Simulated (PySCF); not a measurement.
# CH$_{6}$NSi$_{4}$ (doublet): what the fields show

```xyz
12

N     3.8968    1.0990    0.2073
C     2.8424    0.8012   -0.1549
Si    1.1950    0.3393   -0.8552
Si   -0.6840    1.5852   -0.1690
Si   -1.6554   -0.4673    0.4330
Si    0.2450   -1.7076   -0.1755
H    -0.5822    2.6030    0.8827
H    -1.3023    2.3035   -1.2936
H    -2.8710   -0.8063   -0.3131
H    -2.0391   -0.5802    1.8425
H     0.0923   -2.6413   -1.3013
H     0.8637   -2.5290    0.8710
```

Geometry: GFN2-xTB.

Computed with PySCF, UKS B3LYP, pcH-1 on C H N Si, non-relativistic, mean-field spin-orbit, GIAO.

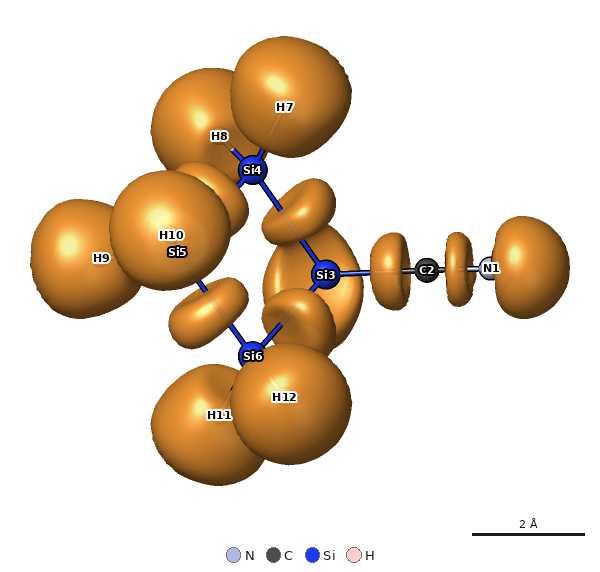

Figure 1. Isosurface of the electron localisation function at 0.8 (orange), seen at a tilt. Core shells and regions of very low density are left out.

**What do the ELF domains correspond to?**

The surface consists of one region between bonded C–N atoms (shared pairs), one region between bonded C–Si atoms (shared pairs), two regions between bonded Si–Si atoms (shared pairs), six regions around hydrogen nuclei, one region on Si in which the atom's valence shell and bonds are merged and one lobe on N, pointing away from the bonds (non-bonding electrons). Along the contacts the grid gives the following. C–N (1.15 Å): the ELF peaks at about 0.90 between the atoms; a short, multiple covalent bond. C–Si (1.85 Å): the ELF peaks at about 0.95 between the atoms: localised, covalent bonding.

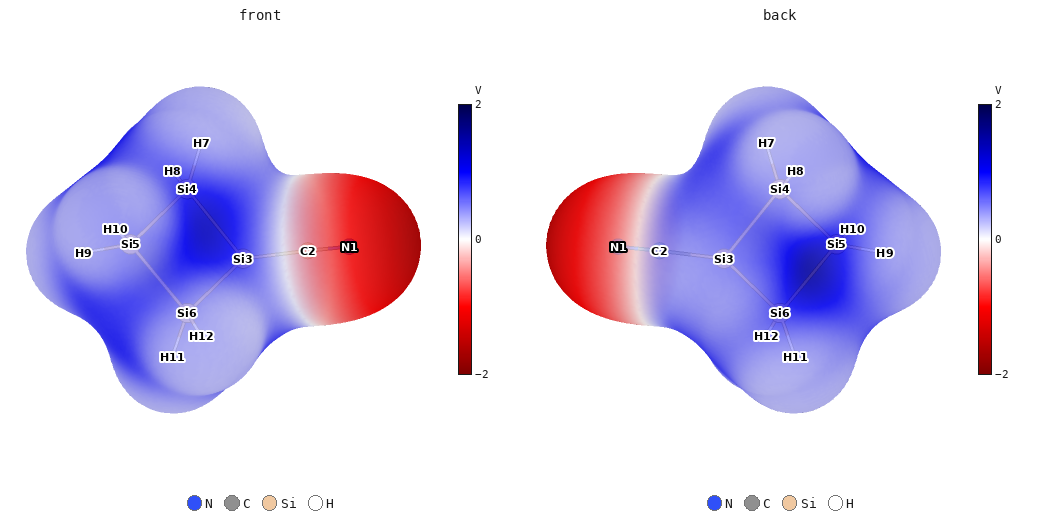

Figure 2. The molecular electrostatic potential painted on the density surface at 0.001 e/bohr³, seen from the front and from behind; red is negative and blue positive.

**Which sites attract a positive test charge, and which a negative one?**

A positive charge is drawn to the negative regions and a negative charge to the positive ones. The most negative region (about −1.6 V) lies over N1, the most positive (about +1.4 V) over Si3, Si4, Si5 and Si6. N1 is a likely acceptor of a hydrogen bond.

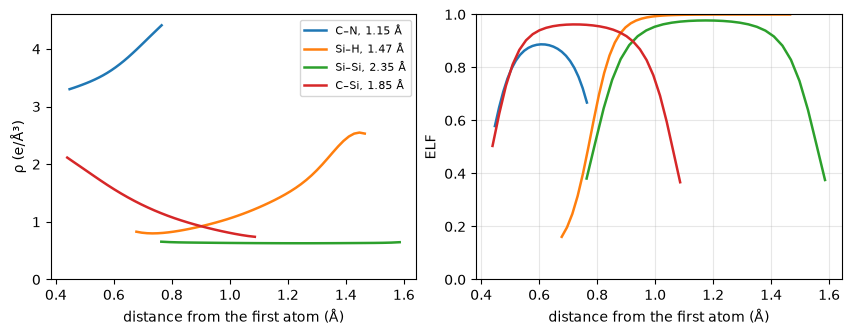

Figure 3. Electron density and electron localisation function along straight lines between neighbouring atoms. The curves leave out the atomic cores.

**What can be read from the curves?**

C–N (1.15 Å): ρ at the midpoint is about 3.6 e/Å³; the ELF peaks at about 0.90 between the atoms (a multiple bond).
Si–H (1.47 Å): ρ at the midpoint is about 0.8 e/Å³; the ELF climbs to about 1 towards the hydrogen, as it does in any bond to H.
Si–Si (2.35 Å): ρ is about 0.63 e/Å³ halfway; the ELF peaks at about 1 between the atoms: localised, covalent bonding.
C–Si (1.85 Å): ρ is about 0.89 e/Å³ halfway; the ELF peaks at about 0.95 between the atoms: a covalent bond.

The PySCF run behind this (12 atoms in its input) took 82 s of wall time on one thread of Arm Neoverse V1, with a peak memory of 0.84 GiB. The host was shared, so the time is rough.
